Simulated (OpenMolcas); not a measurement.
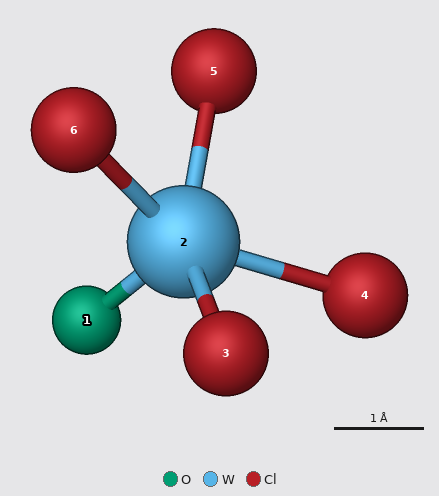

*The structure (ball-and-stick view, seen at a tilt; atoms are numbered from 1 in the order of the input). Sticks mark near contacts.*

Bond lengths as drawn: Cl–W 2.27 Å and O–W 1.67 Å.

WCl4O: single-point calculation (part 1 of 2)

The run: single-point calculation of WCl4O, SMILES [O]=[W]([Cl])([Cl])([Cl])[Cl]. Method and program: CASPT2/ANO-R1, sfX2C (OpenMolcas 26.06).

The geometry comes from this level: GFN2-xTB.

**Input**
```
* Cl4OW CASPT2
>>> EXPORT MOLCAS_PRINT=2

&GATEWAY
  COORD=mol.xyz
  BASIS=ANO-R1
  GROUP=NoSym
  RICD

&SEWARD

&RASSCF
  FILEORB=$CurrDir/step2.RasOrb
  SPIN=1
  NACTEL=8 0 0
  INACTIVE=71
  RAS2=8
  ORBLISTING=Nothing

&CASPT2
  IMAGINARY=0.2
```

**File mol.xyz**
```
6

O     -1.764050    -0.182480    -0.358020
W     -0.134680    -0.013920    -0.027240
Cl     0.372700    -1.630150     1.476930
Cl     0.942740    -1.319380    -1.533780
Cl     0.584830     1.728900    -1.282630
Cl    -0.001540     1.417040     1.724740
```

Machine: 1 thread of Arm Neoverse V1, 24 GiB of memory available, shared host.

Launched with:
```bash
export MOLCAS_MEM=1860
pymolcas step3.inp > step3.log
```

**Log**
```
--- Start Module: gateway ---

                                              &GATEWAY

                       available to each process: 1.9 GB of memory, 1 thread

++    Symmetry information:
      ---------------------

                    Character Table for C1

                             E
                    a        1  x, y, xy, Rz, z, xz, Ry, yz, Rx, I
--

++    Basis set information:
      ----------------------

      Basis set label: O.ANO-R...3S2P1D.

      Electronic valence basis set:
      ------------------
      Associated Effective Charge   8.000000 au
      Associated Actual Charge      8.000000 au
      Nuclear Model: Finite nucleus - Gaussian distribution
        Gaussian exponent, Xi/bohr**(-2):  5.86314E+08

      Shell  nPrim  nBasis  Cartesian Spherical Contaminant
         s      13       3        X
         p       8       2        X
         d       4       1                 X

      Basis set label: W.ANO-R...7S5P4D2F.

      Electronic valence basis set:
      ------------------
      Associated Effective Charge  74.000000 au
      Associated Actual Charge     74.000000 au
      Nuclear Model: Finite nucleus - Gaussian distribution
        Gaussian exponent, Xi/bohr**(-2):  1.48137E+08

      Shell  nPrim  nBasis  Cartesian Spherical Contaminant
         s      25       7        X
         p      20       5        X
         d      15       4                 X
         f      10       2                 X

      Basis set label: CL.ANO-R...4S3P1D.

      Electronic valence basis set:
      ------------------
      Associated Effective Charge  17.000000 au
      Associated Actual Charge     17.000000 au
      Nuclear Model: Finite nucleus - Gaussian distribution
        Gaussian exponent, Xi/bohr**(-2):  3.84638E+08

      Shell  nPrim  nBasis  Cartesian Spherical Contaminant
         s      17       4        X
         p      11       3        X
         d       7       1                 X
--

++    Molecular structure info:
      -------------------------

                    ************************************************
                    **** Cartesian Coordinates / bohr, angstrom ****
                    ************************************************

     Center  Label                x              y              z                     x              y              z
        1      O1              -3.333571      -0.344837      -0.676560             -1.764050      -0.182480      -0.358020
        2      W2              -0.254508      -0.026305      -0.051476             -0.134680      -0.013920      -0.027240
        3      CL3              0.704301      -3.080537       2.790993              0.372700      -1.630150       1.476930
        4      CL4              1.781520      -2.493267      -2.898424              0.942740      -1.319380      -1.533780
        5      CL5              1.105169       3.267147      -2.423819              0.584830       1.728900      -1.282630
        6      CL6             -0.002910       2.677818       3.259286             -0.001540       1.417040       1.724740

                    ***************************************
                    *    InterNuclear Distances / bohr    *
                    ***************************************

               1 O1            2 W2            3 CL3           4 CL4           5 CL5           6 CL6
    1 O1       0.000000
    2 W2       3.157977        0.000000
    3 CL3      5.984345        4.281037        0.000000
    4 CL4      5.976336        4.282105        5.820203        0.000000
    5 CL5      5.983457        4.280603        8.224844        5.819371        0.000000
    6 CL6      5.976674        4.282141        5.820489        8.236607        5.820038        0.000000

                    *******************************************
                    *    InterNuclear Distances / angstrom    *
                    *******************************************

               1 O1            2 W2            3 CL3           4 CL4           5 CL5           6 CL6
    1 O1       0.000000
    2 W2       1.671130        0.000000
    3 CL3      3.166779        2.265427        0.000000
    4 CL4      3.162541        2.265993        3.079919        0.000000
    5 CL5      3.166309        2.265198        4.352400        3.079478        0.000000
    6 CL6      3.162720        2.266011        3.080070        4.358625        3.079831        0.000000
--

            Nuclear Potential Energy           1722.57474136 au

--- Stop Module: gateway /rc=_RC_ALL_IS_WELL_ ---
--- Module gateway spent 17 seconds ---

--- Start Module: seward ---

                                              &SEWARD

                       available to each process: 1.9 GB of memory, 1 thread

               SEWARD will generate:
                  Multipole Moment integrals up to order  2
                  Kinetic Energy integrals
                  Nuclear Attraction integrals (finite nuclei - Gaussian type)
                  One-Electron Hamiltonian integrals
                  Velocity integrals
                  Relativistic X2C integrals
                  Orbital angular momentum around (  0.0746   0.0077   0.0152 )
                  Velocity quadrupole around (  0.0746   0.0077   0.0152 )
                  Atomic mean-field integrals
                  RI decomposed two-electron repulsion integrals stored Cholesky style
                   - acCD auxiliary basis
                   - CD Threshold:   1.00E-04

                   Integrals are discarded if absolute value <: 1.00E-14
                   Integral cutoff threshold is set to       <: 1.00E-16

            Nuclear Potential Energy           1722.57474136 au

      Basis set specifications :
      Symmetry species         a
      Basis functions          142

--- Stop Module: seward /rc=_RC_ALL_IS_WELL_ ---
--- Module seward spent 14 seconds ---

--- Start Module: rasscf ---

                                              &RASSCF

                       available to each process: 1.9 GB of memory, 1 thread

      Header of the ONEINT file:
      --------------------------

      OrdInt status: non-squared

      Cartesian coordinates in angstrom:
      -----------------------------------------------------
      No.  Label        X            Y            Z
      -----------------------------------------------------
       1   O1        -1.76405000  -0.18248000  -0.35802000
       2   W2        -0.13468000  -0.01392000  -0.02724000
       3   CL3        0.37270000  -1.63015000   1.47693000
       4   CL4        0.94274000  -1.31938000  -1.53378000
       5   CL5        0.58483000   1.72890000  -1.28263000
       6   CL6       -0.00154000   1.41704000   1.72474000
      -----------------------------------------------------
      Nuclear repulsion energy = 1722.57474136

++    Wave function specifications:
      -----------------------------

      Number of closed shell electrons         142
      Number of electrons in active shells       8
      Max number of holes in RAS1 space          0
      Max nr of electrons in RAS3 space          0
      Number of inactive orbitals               71
      Number of active orbitals                  8
      Number of secondary orbitals              63
      Spin quantum number                      0.0
      State symmetry                             1
--

++    Orbital specifications:
      -----------------------

      Symmetry species                           1
                                                 a
      Frozen orbitals                            0
      Inactive orbitals                         71
      Active orbitals                            8
      RAS1 orbitals                              0
      RAS2 orbitals                              8
      RAS3 orbitals                              0
      Secondary orbitals                        63
      Deleted orbitals                           0
      Number of basis functions                142
--

++    CI expansion specifications:
      ----------------------------

      Number of CSFs                          1764
      Number of spin combinations             2485
      Number of determinants                  4900
      Number of root(s) required                 1
      Root chosen for geometry opt.              1
      CI root used                               1

      highest root included in the CI            1
      max. size of the explicit Hamiltonian    200
--

++    Optimization specifications:
      ----------------------------

      RASSCF algorithm: LK RI/DF
      Maximum number of macro iterations       200
      Maximum number of SX iterations          100
      Threshold for RASSCF energy            1.000E-08
      Threshold for max MO rotation          1.000E-01
      Threshold for max BLB element          1.000E-04
      Level shift parameter                  5.000E-01
      Make Quasi-Newton update
--

      The MO-coefficients are taken from the file:
      step2.RasOrb
      Title: RASSCF average (pseudo-natural) orbitals

      Total molecular charge    0.00

      ************************************************************************************************************************
      *                                            Wave function control section                                             *
      ************************************************************************************************************************

                                         RASSCF iterations: Energy and convergence statistics
                                         ----------------------------------------------------

          iter iter root      energy       change     param      element    value   shift minimum  type update hh:mm:ss
 Nr of preliminary CI iterations:   4
      Total energies have been shifted. Add               -18000.00 au
        1   1    6    1   -57.43383226    0.00E+00  -3.47E-04   61  92 1  1.58E-04*  0.00   0.00    SX    NO    0:00:02
        2   1    6    1   -57.43383238   -1.14E-07* -1.50E-04   56 114 1  5.69E-05   0.00   0.00    SX    NO    0:00:01
        3   1    6    1   -57.43383239   -1.14E-08* -8.15E-05   61  80 1  3.01E-05   0.00   0.00    SX    NO    0:00:01
        4   5    6    1   -57.43383400   -1.61E-06* -2.57E-04   74 116 1 -5.10E-05   0.00   0.00    SX    NO    0:00:01
        5   3    6    1   -57.43383406   -6.74E-08* -2.92E-04   61  80 1 -6.28E-05   0.00   1.16    QN   YES    0:00:01
        6   3    6    1   -57.43383409   -2.75E-08* -6.22E-05   56 114 1 -3.38E-05   0.00   0.79    QN   YES    0:00:01
        7   3    5    1   -57.43383409   -2.15E-09   2.98E-05   61  80 1 -6.83E-05   0.00   0.54    QN   YES    0:00:01
      Convergence after  7 iterations
        8   1    5    1   -57.43383410   -4.28E-09   2.98E-05   61 130 1  1.58E-05   0.00   0.54    QN   YES    0:00:01

      ************************************************************************************************************************
                                                      Wave function printout:
                       occupation of active orbitals, and spin coupling of open shells (u,d: Spin up or down)
      ************************************************************************************************************************

      Note: transformation to natural orbitals
      has been made, which may change the order of the CSFs.

      printout of CI-coefficients larger than  0.05 for root  1
      energy=  -18057.433834
      conf/sym  11111111     Coeff  Weight
             1  22220000   0.95934 0.92033
            18  22202000  -0.05220 0.00272
            60  22020200  -0.12608 0.01590
            72  2ud20ud0  -0.11082 0.01228
            93  20220020  -0.12710 0.01615
           117  02220002  -0.05261 0.00277
           133  u22ud00d   0.08238 0.00679
           138  2uu20dd0  -0.11267 0.01269

      Natural orbitals and occupation numbers for root  1
      sym 1:   1.979295   1.937065   1.936994   1.981548   0.018652   0.064399   0.062935   0.019112
```

Cost: the OpenMolcas run behind this (6 atoms in its input) took 62 s (wall time) on one thread of Arm Neoverse V1. The machine was shared with other jobs.
